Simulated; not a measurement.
Input file:

```
crystal:
  periodic: [false, false, false]
  atoms:
    - {symbol: Zr, position_ang: [-0.306641, 0.846727, -1.204286]}
    - {symbol: S, position_ang: [-0.799627, 0.739116, 1.169594]}
    - {symbol: C, position_ang: [0.234861, -0.788029, 1.321245]}
    - {symbol: H, position_ang: [-0.409351, -1.636719, 1.616105]}
    - {symbol: H, position_ang: [1.009919, -0.615925, 2.090560]}
    - {symbol: H, position_ang: [0.762137, -1.071110, 0.382346]}
    - {symbol: F, position_ang: [1.594255, 0.932578, -1.418559]}
    - {symbol: F, position_ang: [-1.177949, 2.374405, -1.943971]}
    - {symbol: F, position_ang: [-0.907615, -0.781043, -2.013045]}
basis:
  gaussian: {orbitals: def2-TZVP, initial_orbitals: start.molden}
hamiltonian: {xc: pbe0, dispersion: d4}
scf: {omitted_lower_state_checks: [starts]}
output: {orbitals: {seedname: orbitals}}
```

Run with:

```sh
dft run in.yaml --threads 4 --pin off --events-out ev --progress --plain --max-ram 8704MiB
```

Geometry: PBE-D4/def2-SVP; core potentials replace the inner electrons of Zr.

Level of theory: RKS PBE0-D4/def2-TZVP.

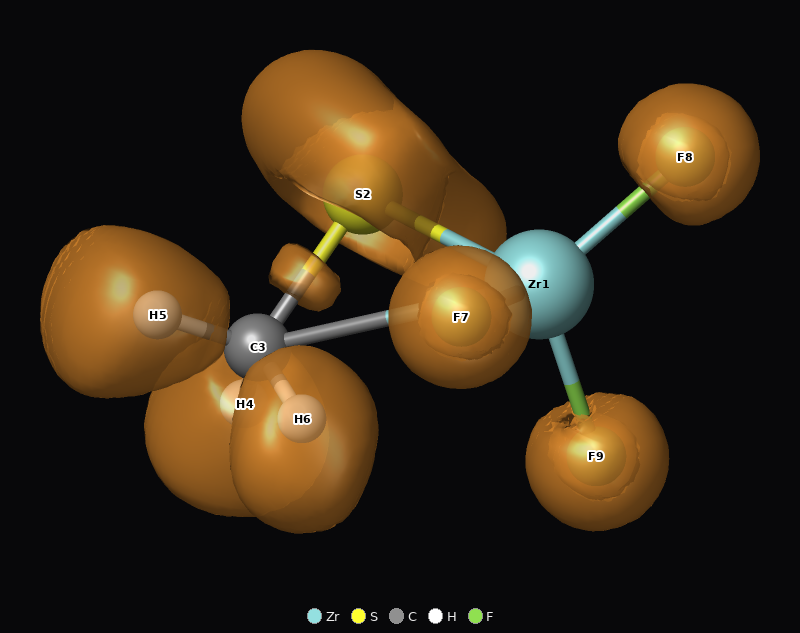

CH3F3SZr. Isosurface of the ELF at 0.8 (orange), seen at a tilt. Only the valence region is drawn (cores and ρ < 0.01 e/Å³ removed).

Identify the bonds, lone pairs and shells in this picture.

Answer. At this value the surface marks out one region between bonded C–S atoms (shared pairs), three regions around hydrogen nuclei, three regions wrapped around F (the valence shell of each) and one region wrapped around S (its valence shell). Along the contacts the grid gives the following. C–S (1.85 Å): the ELF peaks at about 0.90 between the atoms, as expected for localised, covalent bonding. Zr–F (1.91 Å): the ELF peaks at about 0.85 in the valence shell of F, 0.5 Å from its nucleus, and drops to about 0.25 between the two atoms.

Timing: a run of the PBE0-D4/def2-TZVP single point behind this (9 atoms in its input) took 3.8 s of wall time on 4 threads of Arm Neoverse V1. The host was shared with other jobs. The program was a development build.
